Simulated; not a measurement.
Ligand exchange: B(CH3)2(NH2) + C4H12Si → B(CH3)2(SiH3) + C4H11N

Gas-phase species: B(CH3)2(NH2), singlet; C4H12Si `CC(C)(C)[SiH3]`, singlet; B(CH3)2(SiH3), singlet; C4H11N (tert-butylamine) `CC(C)(C)N`, singlet. The partners trade NH2 for SiH3: B–NH2 and C–SiH3 bonds give way to B–SiH3 and C–NH2.

Shapes, held fixed at every level: PBE0-D4/def2-TZVP. Flexible molecules stand in one conformer, not always the lowest. Programs: an electronic-structure code. Electronic energies: no zero-point or thermal term.

```
               level                   kind  ΔE (kJ/mol)  less CCSD(T)/CBS estimate
         HF/def2-SVP           Hartree–Fock       +191.6                       -3.5
    SPW92/def2-TZVPP                    LDA       +193.1                       -2.0
r2SCAN-D4/def2-TZVPP               meta-GGA       +193.2                       -1.9
 B3LYP-D4/def2-TZVPP          global hybrid       +196.8                       +1.7
       CCSD/def2-SVP  coupled cluster or CI       +193.7                       -1.4
     CCSD/def2-TZVPP  coupled cluster or CI       +194.5                       -0.6
CCSD(T)/CBS estimate  coupled cluster or CI       +195.1                        0.0
```

The highest level, CCSD(T)/CBS estimate, gives ΔE = +195.1 kJ/mol; the levels span +191.6 to +196.8. The column of differences is taken from that level and isn't an error. No measured value is set beside it here. The CBS estimate extrapolates MP2 from def2-TZVPP and def2-QZVPP and adds CCSD(T) − MP2 in the triple-zeta set, cores frozen.

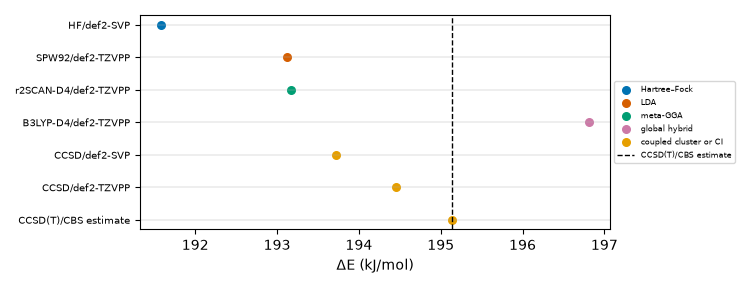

The values of the table, level by level.

Cost: 27 timed runs behind this (inputs of 12 to 17 atoms) took 1.2 s to 10 min of wall time each (median 7 s), on 2 to 4 threads of Arm Neoverse V2 or Intel Xeon 6975P-C (where recorded). Among them: CCSD(T)/def2-SVP single point (4 runs, 12 to 17 atoms), 2.7 to 10 s each; PBE0-D4/def2-TZVP vibrational analysis (3 runs, 12 to 16 atoms), 1.8 to 5.1 min each. The times give a sense of scale, and aren't a controlled comparison. Some hosts were shared, and the program was a development build.
